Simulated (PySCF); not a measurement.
C3H20S13Ti3: NMR shielding calculation

System: C3H20S13Ti3.
Method: GIAO KT3/pcSseg-1 NMR shielding, non-relativistic, gas phase (PySCF 2.14.0).

The geometry comes from this level: GFN1-xTB. Figures and captions count atoms from 1; the log counts them from 0 in places.

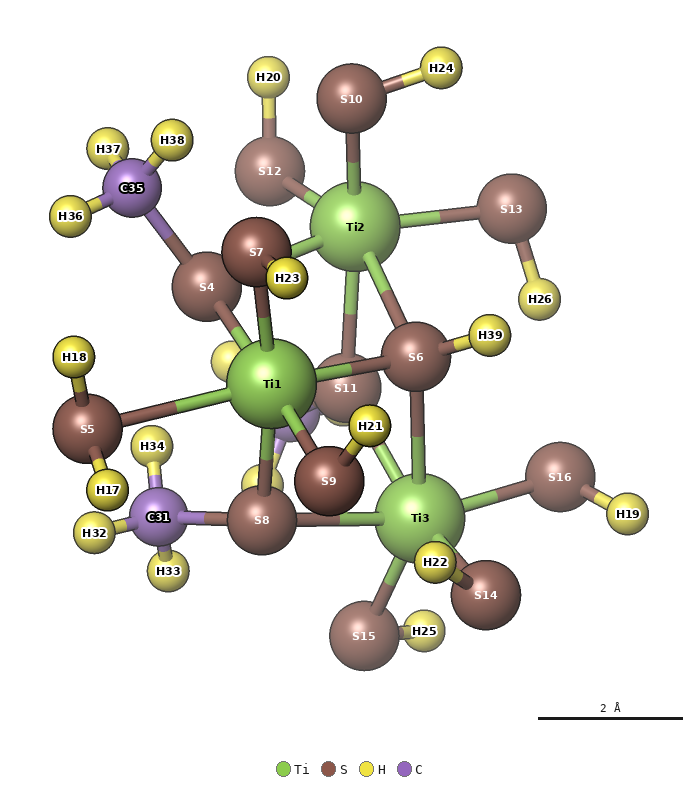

*The structure (ball-and-stick view, seen at a tilt; atoms are numbered from 1 in the order of the input). Sticks mark near contacts.*

**Input file**
```
{"job": {"kind": "nmr", "xc": "KT3", "basis": "pcSseg-1", "pop": false}, "charge": 0, "multiplicity": 1}
Ti     0.210112    -1.927554     0.683683
Ti    -1.918991     1.397948     0.423718
Ti     2.259685     1.416621     0.620021
S     -1.378504    -0.854727    -0.749552
S      0.423193    -3.923264    -1.183073
S      0.119217     0.229424     1.757473
S     -1.554022    -3.104765     1.548219
S      1.977395    -0.873605    -0.516561
S      1.782014    -2.961143     1.978817
S     -3.604090     0.274609     1.431003
S      0.218234     1.983293    -0.545552
S     -2.988876     2.301145    -1.355584
S     -1.816759     3.040996     1.986911
S      3.575372     0.353671     2.127998
S      3.659019     2.088299    -1.029629
S      1.976668     3.324164     1.826351
H      1.367372    -4.630433    -0.597303
H     -0.547454    -4.688166    -0.725061
H      2.691602     3.138585     2.923713
H     -4.268498     2.194076    -1.043527
H      1.174062    -3.403081     3.066559
H      3.060840    -0.868817     2.160722
H     -1.054980    -3.916765     2.467651
H     -3.805605     0.933216     2.558757
H      3.676302     3.399373    -0.863342
H     -0.511946     3.285543     2.025014
C      0.329210     2.920426    -2.101499
H      0.311197     3.988990    -1.891026
H     -0.515559     2.660759    -2.736429
H      1.261307     2.663629    -2.602868
C      1.616199    -0.693895    -2.289205
H      1.710099    -1.664281    -2.772992
H      2.336505    -0.000644    -2.719510
H      0.605809    -0.309377    -2.435065
C     -2.882720    -1.825647    -1.072677
H     -2.612013    -2.751420    -1.577834
H     -3.533070    -1.238384    -1.717851
H     -3.403637    -2.057266    -0.144416
H      0.050959     0.119319     3.081008
```

The first line tells a small driver script what to run in PySCF; the rest is the geometry in Å.

Run as:
```bash
OMP_NUM_THREADS=2 python <driver script> task.json out
```

**Log**
```
start: PBE on a coarse grid of 156745 points
cycle   1  E = -7848.0001153199  dE =  1.908e+00  |g| = 8.780e-01  |ddm| = 6.989e+00
cycle   2  E = -7844.4666023689  dE =  3.534e+00  |g| = 4.319e+00  |ddm| = 4.508e+00
cycle   3  E = -7847.4799271501  dE = -3.013e+00  |g| = 1.587e+00  |ddm| = 3.389e+00
cycle   4  E = -7847.2779191215  dE =  2.020e-01  |g| = 2.394e+00  |ddm| = 3.008e+00
cycle   5  E = -7845.9954185307  dE =  1.283e+00  |g| = 3.070e+00  |ddm| = 2.330e+00
cycle   6  E = -7847.5878704150  dE = -1.592e+00  |g| = 1.876e+00  |ddm| = 1.869e+00
cycle   7  E = -7847.8457580212  dE = -2.579e-01  |g| = 1.461e+00  |ddm| = 6.162e-01
cycle   8  E = -7848.1381274767  dE = -2.924e-01  |g| = 6.765e-01  |ddm| = 7.149e-01
cycle   9  E = -7848.1439789964  dE = -5.852e-03  |g| = 6.736e-01  |ddm| = 6.227e-01
cycle  10  E = -7848.2204123224  dE = -7.643e-02  |g| = 2.282e-01  |ddm| = 5.892e-01
cycle  11  E = -7848.2264196385  dE = -6.007e-03  |g| = 2.061e-01  |ddm| = 3.832e-01
cycle  12  E = -7848.2268231523  dE = -4.035e-04  |g| = 2.074e-01  |ddm| = 2.411e-01
cycle  13  E = -7848.2358222530  dE = -8.999e-03  |g| = 4.179e-02  |ddm| = 1.896e-01
cycle  14  E = -7848.2362477852  dE = -4.255e-04  |g| = 2.477e-02  |ddm| = 6.631e-02
cycle  15  E = -7848.2363810518  dE = -1.333e-04  |g| = 7.856e-03  |ddm| = 2.261e-02
final grid: 303676 points
cycle  16  E = -7903.2221137053  dE = -3.462e-02  |g| = 7.448e-01  |ddm| = 1.201e+00
cycle  17  E = -7901.9220032869  dE =  1.300e+00  |g| = 2.170e+00  |ddm| = 2.711e+00
cycle  18  E = -7902.7019777651  dE = -7.800e-01  |g| = 1.748e+00  |ddm| = 3.319e+00
cycle  19  E = -7902.9672982227  dE = -2.653e-01  |g| = 1.299e+00  |ddm| = 5.238e-01
cycle  20  E = -7902.9680915498  dE = -7.933e-04  |g| = 1.299e+00  |ddm| = 5.516e-01
cycle  21  E = -7903.0909301337  dE = -1.228e-01  |g| = 9.565e-01  |ddm| = 7.439e-01
cycle  22  E = -7903.1797699848  dE = -8.884e-02  |g| = 7.429e-01  |ddm| = 7.408e-01
cycle  23  E = -7903.2848839877  dE = -1.051e-01  |g| = 2.249e-01  |ddm| = 5.208e-01
cycle  24  E = -7903.2949270665  dE = -1.004e-02  |g| = 8.902e-02  |ddm| = 2.369e-01
cycle  25  E = -7903.2968874369  dE = -1.960e-03  |g| = 3.488e-02  |ddm| = 1.322e-01
cycle  26  E = -7903.2970340068  dE = -1.466e-04  |g| = 3.242e-02  |ddm| = 6.820e-02
cycle  27  E = -7903.2972638020  dE = -2.298e-04  |g| = 9.073e-03  |ddm| = 2.761e-02
cycle  28  E = -7903.2972824971  dE = -1.870e-05  |g| = 3.324e-03  |ddm| = 1.342e-02
cycle  29  E = -7903.2972851638  dE = -2.667e-06  |g| = 3.465e-03  |ddm| = 4.549e-03
cycle  30  E = -7903.2972872470  dE = -2.083e-06  |g| = 1.844e-03  |ddm| = 3.223e-03
cycle  31  E = -7903.2972863312  dE =  9.158e-07  |g| = 5.560e-04  |ddm| = 1.749e-03
cycle  32  E = -7903.2972896175  dE = -3.286e-06  |g| = 7.066e-04  |ddm| = 1.100e-03
cycle  33  E = -7903.2972808219  dE =  8.796e-06  |g| = 1.705e-04  |ddm| = 7.913e-04
cycle  34  E = -7903.2972871192  dE = -6.297e-06  |g| = 2.266e-04  |ddm| = 5.100e-04
cycle  35  E = -7903.2972915001  dE = -4.381e-06  |g| = 1.958e-04  |ddm| = 4.525e-04
cycle  36  E = -7903.2972874098  dE =  4.090e-06  |g| = 3.972e-05  |ddm| = 2.310e-04
converged SCF energy = -7903.2972874098

GIAO shielding tensors (ppm)
atom      isotropic    diamagn.    paramagn.     s11        s22        s33       span
  0 Ti   -1405.736    1622.782   -3028.518  -1646.419  -1353.114  -1217.675    428.745
  1 Ti   -1459.131    1618.483   -3077.614  -1706.414  -1444.405  -1226.573    479.841
  2 Ti   -1434.122    1617.916   -3052.038  -1753.725  -1410.581  -1138.059    615.665
  3 S      303.189    1064.478    -761.289   -153.987    494.255    569.298    723.285
  4 S      670.798    1060.343    -389.545    553.033    661.128    798.232    245.200
  5 S      464.374    1065.406    -601.033    271.075    531.603    590.443    319.368
  6 S       95.732    1063.989    -968.257   -770.173    458.699    598.670   1368.843
  7 S      317.163    1064.909    -747.746    -35.559    448.893    538.155    573.714
  8 S      117.984    1064.454    -946.470   -724.290    435.876    642.365   1366.654
  9 S       33.445    1063.210   -1029.766   -958.358    449.754    608.938   1567.296
 10 S      195.287    1066.727    -871.441   -302.217    426.446    461.631    763.849
 11 S      168.640    1061.900    -893.260   -562.050    445.130    622.840   1184.891
 12 S      105.597    1062.334    -956.737   -601.286    330.166    587.912   1189.197
 13 S       57.977    1062.806   -1004.828   -792.370    312.673    653.630   1446.000
 14 S      116.985    1061.735    -944.750   -736.936    477.256    610.636   1347.572
 15 S      108.760    1062.811    -954.051   -716.487    455.185    587.583   1304.070
 16 H       29.556      30.483      -0.928     23.111     25.605     39.951     16.841
 17 H       29.061      30.929      -1.868     22.808     25.423     38.950     16.142
 18 H       23.906      32.295      -8.389     20.952     24.865     25.900      4.949
 19 H       24.376      30.682      -6.306     22.393     24.656     26.078      3.685
 20 H       24.989      34.991     -10.002     21.411     26.079     27.478      6.067
 21 H       22.669      33.366     -10.697     20.249     22.374     25.384      5.135
 22 H       24.631      34.533      -9.902     20.634     25.515     27.744      7.110
 23 H       23.127      32.361      -9.234     18.098     25.429     25.854      7.756
 24 H       24.134      30.940      -6.806     21.081     25.415     25.907      4.826
 25 H       23.368      32.788      -9.421     20.229     22.712     27.162      6.932
 26 C      146.651     249.037    -102.386    120.964    144.527    174.461     53.498
 27 H       27.996      29.491      -1.496     24.539     26.564     32.884      8.345
 28 H       27.920      31.602      -3.682     24.757     26.117     32.887      8.130
 29 H       28.646      32.302      -3.655     25.646     27.140     33.153      7.507
 30 C      141.201     251.688    -110.488    103.955    148.500    171.147     67.192
 31 H       28.299      30.960      -2.660     24.989     27.957     31.952      6.963
 32 H       28.420      31.538      -3.118     25.031     25.879     34.351      9.320
 33 H       29.377      33.613      -4.236     24.834     29.237     34.060      9.225
 34 C      152.750     250.051     -97.301    136.535    151.832    169.883     33.349
 35 H       29.028      31.613      -2.584     25.051     28.806     33.228      8.177
 36 H       28.775      30.793      -2.018     24.350     26.876     35.099     10.748
 37 H       27.544      31.913      -4.369     23.954     25.416     33.263      9.309
 38 H       28.266      37.037      -8.771     25.877     27.411     31.510      5.633
```

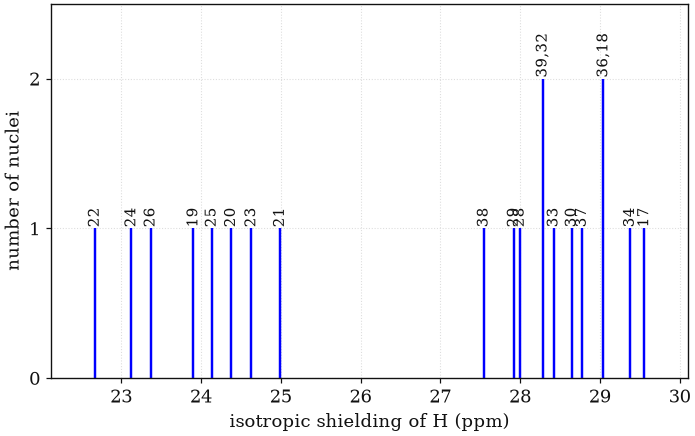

*Isotropic shieldings of the hydrogen nuclei in this fixed geometry, labelled by atom number; shielding grows to the right, so chemical shift grows to the left.*

The least shielded is H22 (22.7 ppm), the most shielded H17 (29.6 ppm).

**Results in brief**

- outcome: converged
- total energy: −7903.297287 hartree
- HOMO: −5.53 eV
- LUMO: −4.36 eV
- dipole moment: 6.27 D
- isotropic shielding, Ti: −1459.1 to −1405.7 ppm
- isotropic shielding, S: 33.4 to 670.8 ppm
- isotropic shielding, H: 22.7 to 29.6 ppm
- isotropic shielding, C: 141.2 to 152.7 ppm
- hardware: 2 CPU threads, shared host
- wall time: 56 s (CPU time 1.8 min)
- peak memory: 1.4 GiB

Hardware used: 2 threads of AMD EPYC 7R13. The machine was shared with other jobs.
